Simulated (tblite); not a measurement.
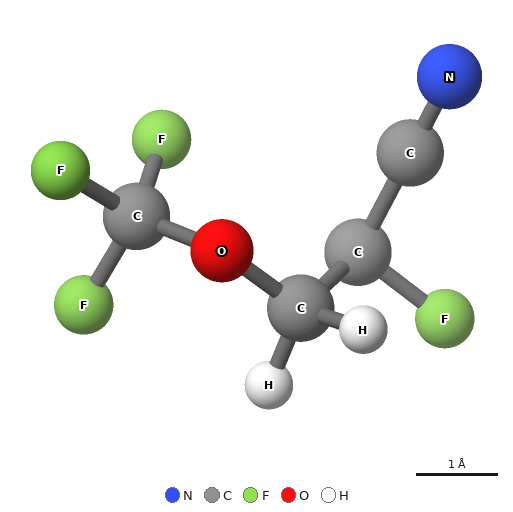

C4H2F4NO (multiplicity 2), before the relaxation. The picture is a ball-and-stick view, seen face on.

These are results of tblite, GFN2-xTB geometry optimisation, gas phase, not measurements.

```xyz
12

N    -2.0248    2.2298   -0.1251
C    -1.7053    1.1517    0.0926
C    -1.2773   -0.2546    0.3817
F    -2.4085   -1.0119    0.0866
C    -0.2567   -0.6440   -0.6370
O     0.8706    0.1088   -0.6682
C     1.6400    0.1625    0.4609
F     2.0748   -1.1176    0.7977
F     2.8063    0.8554    0.1668
F     1.0527    0.8060    1.5334
H    -0.0151   -1.7098   -0.4809
H    -0.7554   -0.5771   -1.6344
```

Predict the outcome.

Answer. Over 74 geometry steps the energy falls by 120.1 kJ/mol. The atom that moves furthest after the best rigid fit is F4 (0.48 Å). By element the largest moves are F 0.48 Å, C 0.46 Å, H 0.42 Å, N 0.27 Å, O 0.06 Å. Among the contacts that change: C2–C3 1.498 → 1.372 Å, C5–O6 1.356 → 1.430 Å, C7–F9 1.388 → 1.320 Å, C3–F4 1.393 → 1.337 Å. Among the angles between lasting bonds that change: C2–C3–C5 108.0° → 124.9°, C2–C3–F4 103.7° → 119.7°, F4–C3–C5 105.6° → 115.4°.

The structure at the end:

```xyz
12

N    -1.9215    2.3696    0.0852
C    -1.7086    1.2326    0.0448
C    -1.4309   -0.1092   -0.0233
F    -2.2654   -0.9875    0.5410
C    -0.2608   -0.7035   -0.7357
O     0.8909    0.1443   -0.7174
C     1.5968    0.1459    0.4068
F     2.0957   -1.0667    0.7088
F     2.6164    0.9749    0.2855
F     0.8967    0.5160    1.4900
H    -0.0357   -1.6883   -0.3051
H    -0.4723   -0.8289   -1.8066
```

The end point in the same view:

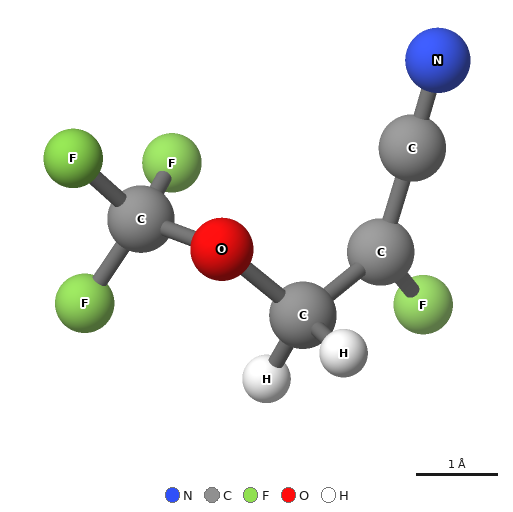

The GFN2-xTB geometry optimisation behind this (12 atoms in its input) needed 0.39 s of wall time on one thread of Arm Neoverse V1, with a peak memory of 0.18 GiB. The host was shared with other jobs, which can slow a run.
